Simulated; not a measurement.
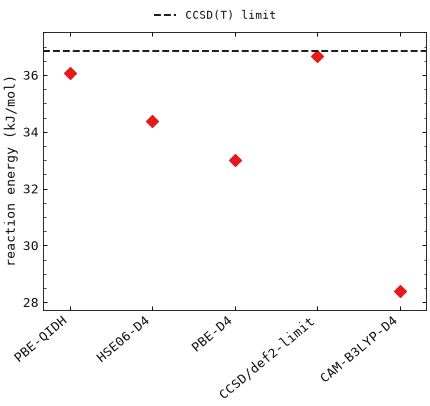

Electronic reaction energy of C₂H₈GaN (C[CH2][GaH][NH2]) + CH₆B₂O (CBBO) → C₂H₈B₂O (CBBOC) + CH₆GaN ([CH3][GaH][NH2]) (SMILES in brackets) at several levels (functionals in def2-TZVPP unless a basis is named), isolated molecules at PBE0-D4 triple-zeta geometries, minima by their frequencies, no zero-point or thermal terms. The line is frozen-core CCSD(T) at the basis limit (MP2 extrapolated from triple and quadruple zeta, plus CCSD(T) less MP2 in a smaller set). PBE-QIDH holds a correlation term that converges slowly with the basis, so part of the distance to the limit is basis error. No dispersion term is added to PBE-QIDH.

Which level comes closest to the line (CCSD(T) limit), and which misses most?

Closest CCSD/def2-limit (36.7 kJ/mol), against 36.9 kJ/mol; farthest CAM-B3LYP-D4 (28.4 kJ/mol).

Give the values.

```
          level  kJ/mol  less CCSD(T) limit
       PBE-QIDH    36.1                −0.8
       HSE06-D4    34.4                −2.5
         PBE-D4    33.0                −3.8
CCSD/def2-limit    36.7                −0.2
   CAM-B3LYP-D4    28.4                −8.5
  CCSD(T) limit    36.9                 0.0
```

Note: no scalar relativity up to krypton; outer-core shells are correlated without core-valence functions, which makes the correlated values less sure; one conformer of each flexible molecule.
